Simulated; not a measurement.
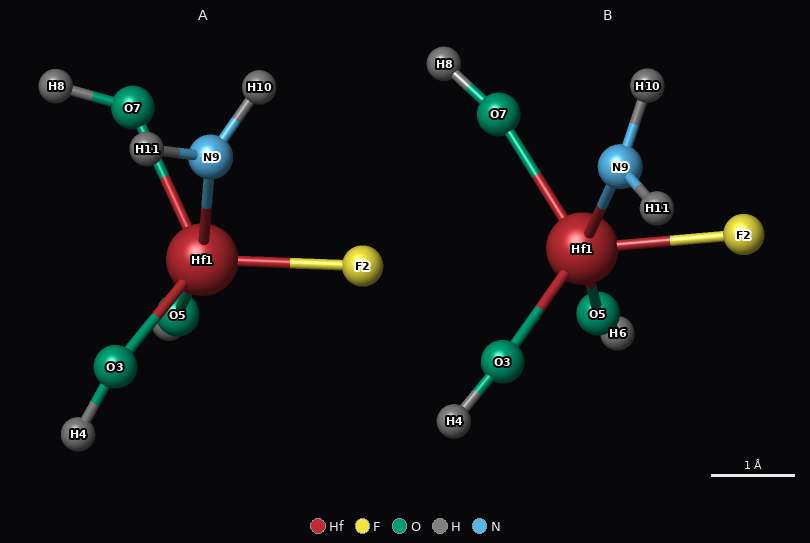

Two geometries of HfNH5O3F (multiplicity 2), drawn at one scale. One is the start of a relaxation, the other its converged end. Style: ball-and-stick. Shown from a free direction.

Theory: UKS PBE/def2-SVP. (collinear spin; force threshold 0.03 eV/Å; at most 50 steps)

Q: Which one is relaxed?

A: Structure A is the relaxed one. The run was meant to prepare an end point of a later path (reaction) calculation, from a guessed geometry; whether the relaxed structure still is that end point isn't judged here. The atom that moves furthest after the best rigid fit is H11 (1.48 Å). Largest moves by element: H 1.48 Å, O 0.51 Å, F 0.50 Å, Hf 0.34 Å, N 0.15 Å. Among the contacts that change: Hf1–O7 1.949 → 2.044 Å, Hf1–N9 2.372 → 2.329 Å, Hf1–F2 1.989 → 1.949 Å, Hf1–O3 1.948 → 1.971 Å. Among the angles between lasting bonds that change: Hf1–O7–H8 162.2° → 128.8°, Hf1–O3–H4 163.5° → 131.9°, F2–Hf1–N9 68.7° → 85.9°. Over 29 accepted moves (37 points after the start) the energy falls by 0.142 eV. The largest force component goes from 0.62 to 0.03 eV/Å. The line search rejected the trial steps at points 1, 9, 16, 21, 25, 29, 32, 35 of the run, counted from 0. The forces were under the threshold at step 33 (counted from 0), but the run went on from there. The run took 2.1 min on 4 threads of Arm Neoverse V1, on a shared host, peak memory 0.26 GiB.
